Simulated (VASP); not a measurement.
## Zn: surface energy and work function by face

Which face of Zn is cheapest, and which holds its electrons hardest?

Program: VASP 6.6.1. Level of theory: PBEsol; plane waves and PAW (Zn). Results are calculated unless marked as measured.

## 1. The starting structure

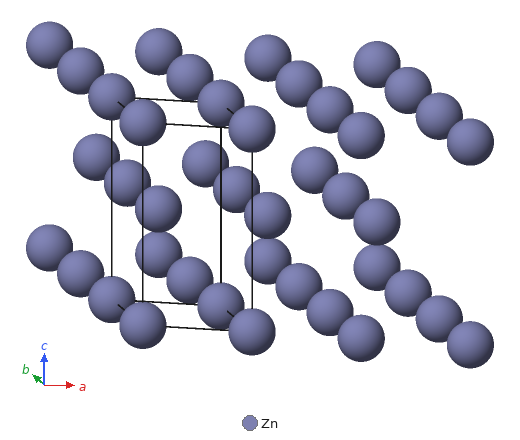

The cell as given, slightly off an axis (zinc blue). 3×3×1 cells are drawn. Some periodic images of atoms are drawn too.

As a file:

```cif
data_structure
_symmetry_space_group_name_H-M 'P6_3/mmc'
_symmetry_Int_Tables_number 194
_cell_length_a 2.6600
_cell_length_b 2.6600
_cell_length_c 4.9370
_cell_angle_alpha 90.000
_cell_angle_beta 90.000
_cell_angle_gamma 120.000
_cell_volume 30.25
loop_
_atom_site_label
_atom_site_type_symbol
_atom_site_symmetry_multiplicity
_atom_site_Wyckoff_symbol
_atom_site_fract_x
_atom_site_fract_y
_atom_site_fract_z
_atom_site_occupancy
Zn1 Zn 2 d 0.33333 0.66667 0.75000 1
```

## 2. The bulk reference, job relaxation, k-mesh 17×17×8

The bulk crystal is relaxed first, so that the slabs are cut at this functional's lattice.

The input, INCAR:

```
SYSTEM = Zn
PREC = Accurate
ENCUT = 420
EDIFF = 1E-06
NELM = 120
ISMEAR = 1
SIGMA = 0.15
LREAL = .FALSE.
ALGO = Normal
GGA = PS
NBANDS = 18
LORBIT = 11
LWAVE = .FALSE.
LCHARG = .FALSE.
KPAR = 4
IBRION = 2
NSW = 30
ISIF = 3
EDIFFG = -0.01
POTIM = 0.4
```

The input, POSCAR:

```
Zn
1.0
    2.6600000000      0.0000000000      0.0000000000
   -1.3300000000      2.3036275741      0.0000000000
    0.0000000000      0.0000000000      4.9369600000
Zn
2
Direct
    0.0000000000      0.0000000000      0.0000000000
    0.3333333333      0.6666666667      0.5000000000
```

The input, KPOINTS:

```
Automatic mesh
0
Gamma
17 17 8
0 0 0
```

Potentials, in the order of the species: Zn (PBE family, release 64).

Started as:

```
$ mpirun -np 4 vasp_std
```

The program printed:

```text
[banner, memory and clock lines left out]
running    4 mpi-ranks, on    1 nodes
 distrk:  each k-point on    1 cores,    4 groups
 distr:  one band on    1 cores,    1 groups

 POSCAR found type information on POSCAR Zn
 POSCAR found :  1 types and       2 ions
|                                                                             |
|               ----> ADVICE to this user running VASP <----                  |
|                                                                             |
|     You enforced a specific xc type in the INCAR file but a different       |
|     [... a line on the potential file left out ...]
|     I HOPE YOU KNOW WHAT YOU ARE DOING!                                     |
|                                                                             |

 LDA part: xc-table for (Slater+PW92), standard interpolation
 POSCAR, INCAR and KPOINTS ok, starting setup
 FFT: planning ... GRIDC
 FFT: planning ... GRID_SOFT
 FFT: planning ... GRID
 WAVECAR not read
 entering main loop
       N       E                     dE             d eps       ncg     rms          rms(c)
DAV:   1     0.993079438734E+02    0.99308E+02   -0.11168E+04  6076   0.187E+03
DAV:   2     0.388812978974E+00   -0.98919E+02   -0.96107E+02  5998   0.275E+02
DAV:   3    -0.340775951093E+01   -0.37966E+01   -0.37833E+01  6718   0.632E+01
DAV:   4    -0.342711621382E+01   -0.19357E-01   -0.19352E-01  6522   0.467E+00
DAV:   5    -0.342714163798E+01   -0.25424E-04   -0.25424E-04  6444   0.147E-01    0.417E+00
DAV:   6    -0.315239990824E+01    0.27474E+00   -0.12093E+00  6412   0.235E+01    0.305E+00
DAV:   7    -0.313929339962E+01    0.13107E-01   -0.41515E-02  7560   0.358E+00    0.160E+00
DAV:   8    -0.313258419393E+01    0.67092E-02   -0.21081E-03  7908   0.669E-01    0.531E-02
DAV:   9    -0.313254554479E+01    0.38649E-04   -0.24036E-04  7966   0.216E-01    0.355E-02
DAV:  10    -0.313255021871E+01   -0.46739E-05   -0.21713E-05  6144   0.413E-02    0.298E-03
DAV:  11    -0.313255001274E+01    0.20597E-06   -0.60560E-07  3428   0.137E-02
   1 F= -.31325500E+01 E0= -.31322767E+01  d E =-.313255E+01
 curvature:   0.00 expect dE= 0.000E+00 dE for cont linesearch  0.000E+00
 trial: gam= 0.00000 g(F)=  0.119E-47 g(S)=  0.539E-01 ort = 0.000E+00 (trialstep = 0.100E+01)
 search vector abs. value=  0.539E-01
 bond charge predicted
       N       E                     dE             d eps       ncg     rms          rms(c)
DAV:   1    -0.436815627010E+01   -0.12356E+01   -0.10924E+01  6352   0.604E+01    0.800E+00
DAV:   2    -0.331028659924E+01    0.10579E+01   -0.43562E+00  6284   0.482E+01    0.237E+00
DAV:   3    -0.320533454783E+01    0.10495E+00   -0.18745E-01  6678   0.795E+00    0.134E+00
DAV:   4    -0.316310444396E+01    0.42230E-01   -0.97034E-03  7160   0.147E+00    0.205E-01
DAV:   5    -0.316257466656E+01    0.52978E-03   -0.15089E-03  8382   0.639E-01    0.384E-02
DAV:   6    -0.316260378245E+01   -0.29116E-04   -0.14971E-04  6206   0.101E-01    0.763E-03
DAV:   7    -0.316260243806E+01    0.13444E-05   -0.13710E-05  6536   0.645E-02    0.506E-03
DAV:   8    -0.316260172912E+01    0.70894E-06   -0.40363E-07  3242   0.139E-02
   2 F= -.31626017E+01 E0= -.31623528E+01  d E =-.300517E-01
[... from here on, the cycles between the ionic steps are left out ...]
   3 F= -.31627486E+01 E0= -.31625073E+01  d E =-.301986E-01
   4 F= -.31627480E+01 E0= -.31625094E+01  d E =-.301980E-01
   5 F= -.31633857E+01 E0= -.31630871E+01  d E =-.637713E-03
   6 F= -.31641816E+01 E0= -.31638561E+01  d E =-.143362E-02
   7 F= -.31659432E+01 E0= -.31656532E+01  d E =-.319525E-02
   8 F= -.31693667E+01 E0= -.31693120E+01  d E =-.661867E-02
   9 F= -.31650377E+01 E0= -.31648452E+01  d E =-.228976E-02
  10 F= -.31701716E+01 E0= -.31700927E+01  d E =-.742363E-02
  11 F= -.31701906E+01 E0= -.31701812E+01  d E =-.744261E-02
  12 F= -.31702090E+01 E0= -.31701769E+01  d E =-.746106E-02
  13 F= -.31702273E+01 E0= -.31701989E+01  d E =-.182312E-04
 trial-energy change:   -0.000018  1 .order    0.000067   -0.000155    0.000289
 step:   2.1904(harm=  1.2321)  dis= 0.00000  next Energy=    -3.170277 (dE=-0.684E-04)
 bond charge predicted
       N       E                     dE             d eps       ncg     rms          rms(c)
DAV:   1    -0.317175803978E+01   -0.15315E-02   -0.14528E-02  6380   0.229E+00    0.273E-01
DAV:   2    -0.317047195239E+01    0.12861E-02   -0.44307E-03  6280   0.147E+00    0.901E-02
DAV:   3    -0.317034352632E+01    0.12843E-03   -0.87350E-05  7046   0.148E-01    0.497E-02
DAV:   4    -0.317028441711E+01    0.59109E-04   -0.12969E-05  7950   0.696E-02    0.278E-03
DAV:   5    -0.317028442152E+01   -0.44051E-08   -0.22911E-06  5242   0.152E-02
  14 F= -.31702844E+01 E0= -.31702557E+01  d E =-.753867E-04
 curvature:  -0.51 expect dE=-0.230E-05 dE for cont linesearch -0.230E-05
 trial: gam= 0.00000 g(F)=  0.211E-48 g(S)=  0.447E-05 ort =-0.141E-04 (trialstep = 0.326E+01)
 search vector abs. value=  0.447E-05
 reached required accuracy - stopping structural energy minimisation
```

Run time: 1.8 min. Hardware: 4 MPI ranks of AMD EPYC 7R43, shared host; peak memory 0.66 GiB.

Lines that name or quote the potential files are left out of all logs, and their timing lines are given in words.

Parts of OUTCAR (step 2):

```text
ion  position               nearest neighbor table
   1  0.000  0.000  0.000-   2 2.91   2 2.91   2 2.91   2 2.91   2 2.91   2 2.91
   2  0.333  0.667  0.500-   1 2.91   1 2.91   1 2.91   1 2.91   1 2.91   1 2.91

  LATTYP: Found a hexagonal cell.
 ALAT       =     2.6600000000
 C/A-ratio  =     1.8560000000

 Subroutine GETGRP returns: Found 24 space group operations
 (whereof 12 operations were pure point group operations)

The static configuration has the point symmetry D_3h.
 The point group associated with its full space group is D_6h.

 Found    165 irreducible k-points:

   k-points           NKPTS =    165   k-points in BZ     NKDIM =    165   number of bands    NBANDS=     18

   dimension x,y,z NGX =    18 NGY =   18 NGZ =   36
   dimension x,y,z NGXF=    36 NGYF=   36 NGZF=   72

   ENCUT  =  420.0 eV  30.87 Ry    5.56 a.u.   4.44  4.44  8.25*2*pi/ulx,y,z

   NELECT =      24.0000    total number of electrons

 k-points in reciprocal lattice and weights: Automatic mesh
   0.00000000  0.00000000  0.00000000       0.000
   0.05882353 -0.00000000  0.00000000       0.003
   0.11764706 -0.00000000  0.00000000       0.003
   0.17647059 -0.00000000  0.00000000       0.003
   0.23529412 -0.00000000  0.00000000       0.003
   0.29411765 -0.00000000  0.00000000       0.003
   0.35294118 -0.00000000  0.00000000       0.003
   0.41176471 -0.00000000  0.00000000       0.003
   0.47058824 -0.00000000  0.00000000       0.003
[...]
0.29411765  0.29411765  0.50000000       0.003
   0.35294118  0.29411765  0.50000000       0.003

 average (electrostatic) potential at core
       1 -36.3185       2 -36.3185

 E-fermi :   3.5670

 k-point     1 :       0.0000    0.0000    0.0000
  band No.  band energies     occupation
    ...
      9      -3.9489      2.00000
     10      -3.6406      2.00000
     11      -3.6406      2.00000
     12      -0.2627      2.00000
     13       1.2025      2.00000
     14      19.7852      0.00000
     15      20.9106      0.00000
     16      20.9106      0.00000
     17      22.3745      0.00000
     18      22.6845      0.00000

 k-point     2 :       0.0588   -0.0000    0.0000
  band No.  band energies     occupation
    ...
      9      -3.9607      2.00000
     10      -3.7109      2.00000
     11      -3.6380      2.00000
     12      -0.0825      2.00000
     13       1.2557      2.00000
     14      19.0037      0.00000
     15      19.8972      0.00000
     16      19.9051      0.00000
     17      21.3793      0.00000
     18      23.4504      0.00000

 k-point     3 :       0.1176   -0.0000    0.0000
  band No.  band energies     occupation
    ...
      9      -3.9928      2.00000
     10      -3.8593      2.00000
     11      -3.6315      2.00000
     12       0.4152      2.00000
     13       1.4229      2.00000
     14      16.1643      0.00000
     15      18.4666      0.00000
     16      20.1976      0.00000
     17      20.5393      0.00000
     18      22.3585      0.00000

  Total       -0.0103844     -0.0103844     -0.0040236      0.0000000     -0.0000000      0.0000000
  in kB       -0.5929134     -0.5929134     -0.2297332      0.0000000     -0.0000000      0.0000000
  external PRESSURE =      -0.4718534 kB  Pullay stress =       0.0000000 kB

  energy-cutoff  :      420.00
  volume of cell :       28.06
      direct lattice vectors                 reciprocal lattice vectors
     2.638902459 -0.000000000 -0.000000000     0.378945420  0.218784240  0.000000000
    -1.319451229  2.285356568 -0.000000000     0.000000000  0.437568480 -0.000000000
    -0.000000000  0.000000000  4.652877185     0.000000000  0.000000000  0.214920781

 POSITION                                       TOTAL-FORCE (eV/Angst)
 -----------------------------------------------------------------------------------
     -0.00000      0.00000      0.00000         0.000000     -0.000000     -0.000000
     -0.00000      1.52357      2.32644        -0.000000      0.000000      0.000000
 -----------------------------------------------------------------------------------
    total drift:                                0.000000     -0.000000     -0.000000

  FREE ENERGIE OF THE ION-ELECTRON SYSTEM (eV)
  ---------------------------------------------------
  free  energy   TOTEN  =        -3.1702844215 eV

  energy  without entropy=       -3.1701981928  energy(sigma->0) =       -3.17025568

 reached required accuracy - stopping structural energy minimisation

 total charge
# of ion       s       p       d       tot
------------------------------------------
    1        0.596   0.502   9.725  10.824
    2        0.596   0.502   9.725  10.824
--------------------------------------------------
tot          1.192   1.005  19.450  21.647

[... 3 further parts left out ...]
```

CONTCAR:

```
Zn
   1.00000000000000
     2.6389024588906644   -0.0000000000000000   -0.0000000000000000
    -1.3194512294453322    2.2853565675410672   -0.0000000000000001
    -0.0000000000000000    0.0000000000000000    4.6528771848247530
  Zn
     2
Direct
     0.0000000000000000    0.0000000000000000    0.0000000000000000
     0.3333333332999970    0.6666666667000030    0.5000000000000000
```

The PAW data sets were made with PBE, which is usual practice but a small mismatch for other functionals. The run keeps the 24 symmetry operations of its start, so it cannot find a distortion of lower symmetry.

The steps of the relaxation:

```csv
step,energy less that of the first step (eV),largest force (eV/Å),pressure (GPa),volume (Å³)
1,0.0000,0.0000,-5.08,30.25
2,-0.0301,0.0000,-0.42,28.60
3,-0.0302,0.0000,-0.11,28.50
4,-0.0302,0.0000,-0.05,28.47
5,-0.0308,0.0000,-0.06,28.43
6,-0.0316,0.0000,-0.08,28.39
7,-0.0334,0.0000,-0.03,28.30
8,-0.0368,0.0000,0.06,28.10
9,-0.0325,0.0000,0.92,27.70
10,-0.0376,0.0000,0.25,28.00
11,-0.0376,0.0000,0.26,27.96
12,-0.0377,0.0000,0.15,27.97
13,-0.0377,0.0000,-0.29,28.12
14,-0.0377,0.0000,-0.05,28.06
```

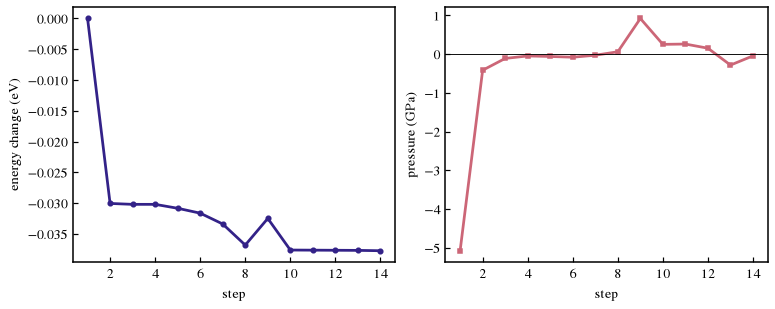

Energy and pressure along the relaxation.

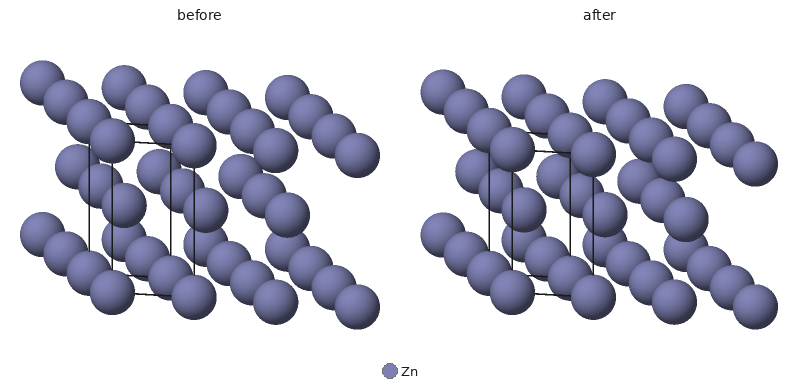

Before and after, at one scale.

```csv
"conventional cell, symmetrised",before,after,change
a (Å),2.660,2.639,-0.8 %
b (Å),2.660,2.639,-0.8 %
c (Å),4.937,4.653,-5.8 %
volume (Å³/atom),15.13,14.03,-7.2 %
```

Final coordinates:

```
Zn
1.0
     2.63890    0.00000    0.00000
    -1.31945    2.28536    0.00000
     0.00000    0.00000    4.65288
Zn
2
Cartesian
  0.0000 0.0000 0.0000
  0.0000 1.5236 2.3264
```

This step gave:

| Quantity | Value |
| --- | --- |
| electronic cycles | 91 |
| electrons | 24 |
| free energy (TOTEN) | -3.170 eV |
| Fermi energy | 3.567 eV |
| metallic | yes |

The run ended after 14 ionic steps, 0.038 eV below its first step, once forces and stress met EDIFFG = -0.01.

Energy at zero smearing: -3.17026 eV.

## 3. The bulk reference, job self-consistent run, k-mesh 20×20×10

The input, INCAR:

```
SYSTEM = Zn
PREC = Normal
ENCUT = 320
EDIFF = 1E-06
NELM = 120
ISMEAR = 1
SIGMA = 0.15
LREAL = .FALSE.
ALGO = Fast
GGA = PS
NBANDS = 18
LORBIT = 11
LWAVE = .FALSE.
LCHARG = .FALSE.
KPAR = 4
```

The input, POSCAR:

```
Zn
1.0
    2.6389024589      0.0000000000      0.0000000000
   -1.3194512294      2.2853565675      0.0000000000
    0.0000000000      0.0000000000      4.6528771848
Zn
2
Direct
    0.0000000000      0.0000000000      0.0000000000
    0.3333333333      0.6666666667      0.5000000000
```

The input, KPOINTS:

```
Automatic mesh
0
Gamma
20 20 10
0 0 0
```

Started as:

```
$ mpirun -np 4 vasp_std
```

The program printed:

```text
[banner, memory and clock lines left out]
running    4 mpi-ranks, on    1 nodes
 distrk:  each k-point on    1 cores,    4 groups
 distr:  one band on    1 cores,    1 groups

 POSCAR found type information on POSCAR Zn
 POSCAR found :  1 types and       2 ions
 [... a notice as in an earlier step ...]

 LDA part: xc-table for (Slater+PW92), standard interpolation
 POSCAR, INCAR and KPOINTS ok, starting setup
 FFT: planning ... GRIDC
 FFT: planning ... GRID_SOFT
 FFT: planning ... GRID
 WAVECAR not read
 entering main loop
       N       E                     dE             d eps       ncg     rms          rms(c)
DAV:   1     0.858126602287E+02    0.85813E+02   -0.94497E+03  9872   0.158E+03
DAV:   2    -0.548805881643E+00   -0.86361E+02   -0.84004E+02  9566   0.245E+02
DAV:   3    -0.348624702740E+01   -0.29374E+01   -0.29293E+01 10686   0.536E+01
DAV:   4    -0.349804485711E+01   -0.11798E-01   -0.11796E-01 10434   0.351E+00
DAV:   5    -0.349805841129E+01   -0.13554E-04   -0.13554E-04 10214   0.103E-01    0.489E+00
RMM:   6    -0.319361253355E+01    0.30445E+00   -0.11734E+00 10793   0.132E+01    0.358E+00
RMM:   7    -0.317849981614E+01    0.15113E-01   -0.36150E-02 11198   0.273E+00    0.179E+00
RMM:   8    -0.316954924408E+01    0.89506E-02   -0.65191E-03 10796   0.625E-01    0.129E-01
RMM:   9    -0.316944746327E+01    0.10178E-03   -0.17367E-03 11394   0.599E-01    0.925E-02
RMM:  10    -0.316941425344E+01    0.33210E-04   -0.18139E-04 11254   0.138E-01    0.905E-03
WARNING in EDDRMM: call to ZHEGV failed, returncode =   8  4     16
RMM:  11    -0.316941561814E+01   -0.13647E-05   -0.11636E-05 11068   0.340E-02    0.273E-03
RMM:  12    -0.316941586161E+01   -0.24347E-06   -0.14129E-06  6864   0.142E-02
   1 F= -.31694159E+01 E0= -.31693926E+01  d E =-.697835E-04
```

Elapsed: 8 s, on 4 MPI ranks; peak memory 0.48 GiB; 29 s of CPU time.

Parts of OUTCAR (step 3):

```text
  LATTYP: Found a hexagonal cell.
 ALAT       =     2.6389024589
 C/A-ratio  =     1.7631864979

 Found    264 irreducible k-points:

   k-points           NKPTS =    264   k-points in BZ     NKDIM =    264   number of bands    NBANDS=     18

   dimension x,y,z NGX =    12 NGY =   12 NGZ =   20
   dimension x,y,z NGXF=    24 NGYF=   24 NGZF=   40

   ENCUT  =  320.0 eV  23.52 Ry    4.85 a.u.   3.85  3.85  6.79*2*pi/ulx,y,z

   NELECT =      24.0000    total number of electrons

 E-fermi :   3.5687

 k-point     1 :       0.0000    0.0000    0.0000
  band No.  band energies     occupation
    ...
      9      -3.9242      2.00000
     10      -3.6159      2.00000
     11      -3.6159      2.00000
     12      -0.2632      2.00000
     13       1.2079      2.00000
     14      19.7839      0.00000
     15      20.9106      0.00000
     16      20.9106      0.00000
     17      22.3891      0.00000
     18      22.6970      0.00000

 k-point     2 :       0.0500   -0.0000    0.0000
  band No.  band energies     occupation
    ...
      9      -3.9328      2.00000
     10      -3.6681      2.00000
     11      -3.6138      2.00000
     12      -0.1316      2.00000
     13       1.2461      2.00000
     14      19.4162      0.00000
     15      19.8652      0.00000
     16      20.1186      0.00000
     17      21.5135      0.00000
     18      23.5054      0.00000

  Total        0.0361724      0.0361724      0.0391567      0.0000000     -0.0000000      0.0000000
  in kB        2.0653270      2.0653270      2.2357209      0.0000000     -0.0000000      0.0000000
  external PRESSURE =       2.1221250 kB  Pullay stress =       0.0000000 kB

  energy-cutoff  :      320.00
  volume of cell :       28.06
      direct lattice vectors                 reciprocal lattice vectors
     2.638902459  0.000000000  0.000000000     0.378945420  0.218784240  0.000000000
    -1.319451229  2.285356568  0.000000000     0.000000000  0.437568480  0.000000000
     0.000000000  0.000000000  4.652877185     0.000000000  0.000000000  0.214920781

 POSITION                                       TOTAL-FORCE (eV/Angst)
 -----------------------------------------------------------------------------------
      0.00000      0.00000      0.00000        -0.000000      0.000000      0.000000
     -0.00000      1.52357      2.32644         0.000000      0.000000      0.000000
 -----------------------------------------------------------------------------------
    total drift:                                0.000000     -0.000000     -0.000000

  FREE ENERGIE OF THE ION-ELECTRON SYSTEM (eV)
  ---------------------------------------------------
  free  energy   TOTEN  =        -3.1694158616 eV

  energy  without entropy=       -3.1693460781  energy(sigma->0) =       -3.16939260

 total charge
# of ion       s       p       d       tot
------------------------------------------
    1        0.596   0.503   9.718  10.817
    2        0.596   0.503   9.718  10.817
--------------------------------------------------
tot          1.192   1.006  19.436  21.634

[... 2 parts as in an earlier step ...]

[... 7 further parts left out ...]
```

This step gave:

- electronic cycles: 12
- free energy (TOTEN): -3.169 eV
- Fermi energy: 3.569 eV

Energy at zero smearing: -3.16939 eV.

The run ends at a pressure of 0.21 GPa.

(Continued in part 2 of 4.)

[Lines on the potential files, build, host, timing and source positions are cut from VASP's logs without a mark.]

[Logs are printed without paths, hosts, clocks, repeated set-up lines and the standing remarks that a program may print on its own settings, such as how far it seeks lower states.]

[Hosts, paths, dates, database ids (printed as entryN), source tags and the programs' standing remarks are cut or masked in the printed files.]

[Runs that stopped without an error message from VASP are left out.]

[In band tables of VASP the shares of atoms and orbitals are scaled to a sum of 1 inside the atoms' spheres.]
